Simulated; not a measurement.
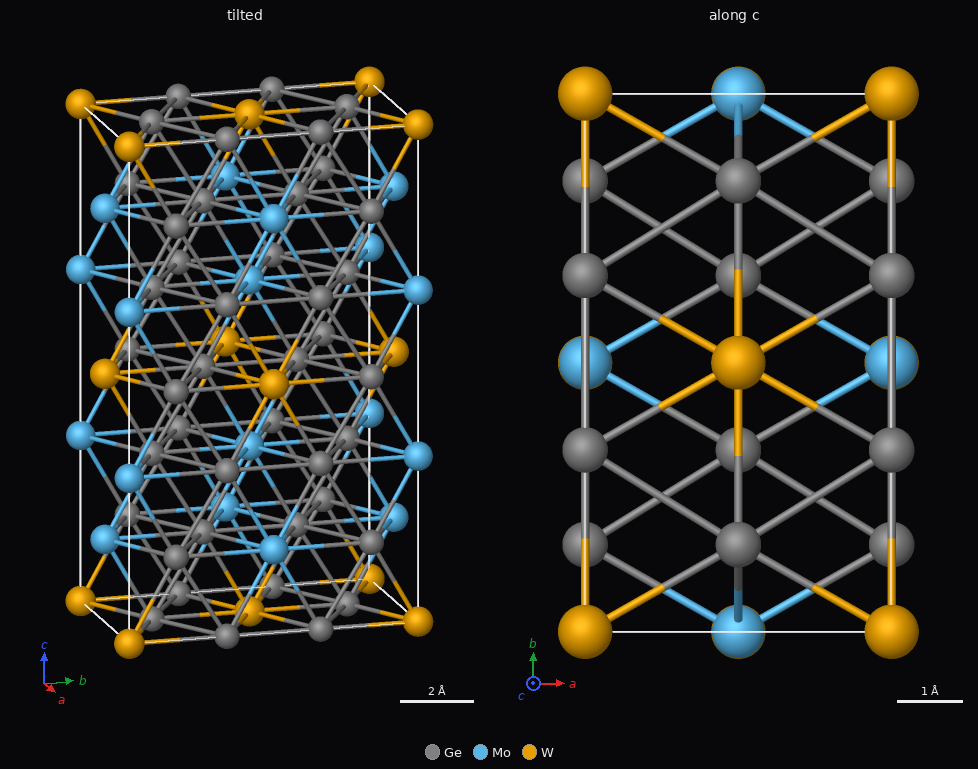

We look at a ball-and-stick model of the crystal slightly off an axis and along the c axis. One conventional unit cell is framed, with atoms on its boundary repeated.

Ge₆Mo₂W, space group Fmmm (No. 69), a = 4.721 Å, b = 8.287 Å, c = 14.166 Å, α = 90.00°, β = 90.00°, γ = 90.00°. Origin of the cell: a structure type filled with these elements by a generator (whether the compound takes this form wasn't checked). Earlier steps of the study, as a rule a relaxation of our own, may have changed the cell and positions, so they can lie some per cent off the listed ones. A calculation with the program used it as input.

This one geometry was computed with an electronic-structure code (DFT, plane waves, PAW) at three levels of theory: PBE, LDA and r2SCAN.

> Which level gives the highest pressure at this volume, and what does that say about its equilibrium volume?

Highest: PBE (0.0 GPa), which points to the largest equilibrium volume. Lowest, with the smallest volume: LDA (-9.5 GPa). Levels within 0.5 GPa of each other can't be told apart.

> How does the band gap change with the level of theory?

All levels give a metal.

> Collect the results in a table.

| level | cutoff (eV) | k-mesh of the run's cell | gap (eV) | pressure (GPa) |
| --- | --- | --- | --- | --- |
| PBE | 420 | 10×10×10 | metal | 0.0 |
| LDA | 420 | 10×10×10 | metal | -9.5 |
| r2SCAN | 500 | 10×10×10 | metal | -4.1 |

Gaps are taken on the k-mesh, the band path or extra points of each run.

Wall time of the runs with 9 atoms in the input: PBE single point, 1.9 min; LDA single point, 2 min; r2SCAN single point, 3.4 min. They ran on 4 threads of Arm Neoverse V2. Launch command: `dft run input.yaml --threads 4 --pin off --max-ram 8192MiB --backend cpu --events-out ev --progress --plain --runs-dir out`. This isn't a like-for-like benchmark. The hosts were shared, so the times are rough. The program was a development build.
